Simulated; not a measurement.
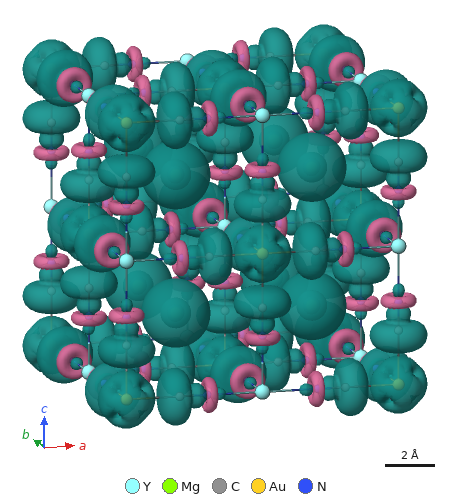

The picture shows: YMg₂AuC₆N₆. Isosurfaces of the spin density at +0.006 (teal) and −0.006 e/Å³ (pink), seen slightly off an axis. Sticks mark near contacts.

Space group Fm-3m; a structure generated by program, which may or may not match a known phase; spin-polarised.

All numbers below come from an electronic-structure code, DFT PBE, scalar-relativistic, plane waves, PAW.

Core electrons are frozen (PAW), and the valence fields are smoothed inside the atomic spheres.

YMg₂AuC₆N₆, 64 atoms, a = 11.64 Å, b = 11.64 Å, c = 11.64 Å, α = 90.00°, β = 90.00°, γ = 90.00°.

Describe the spin distribution.

Answer. The largest spin moments sit on Au: +0.7 μB (×4) in one cell of 64 atoms, with smaller moments on other sites: Mg (up to +0.15 μB) and C (up to +0.05 μB): parallel main moments (a ferromagnetic arrangement) in this solution. The cell of the calculation (16 atoms) carries 2.0 μB of net spin moment.

Cost: the PBE cell relaxation behind this (16 atoms in its input) took 3.7 min (wall time) on one thread of Intel Xeon 6975P-C (Granite Rapids), with a peak memory of 1.2 GiB. The host was shared, so the time is rough. The program was a development build.
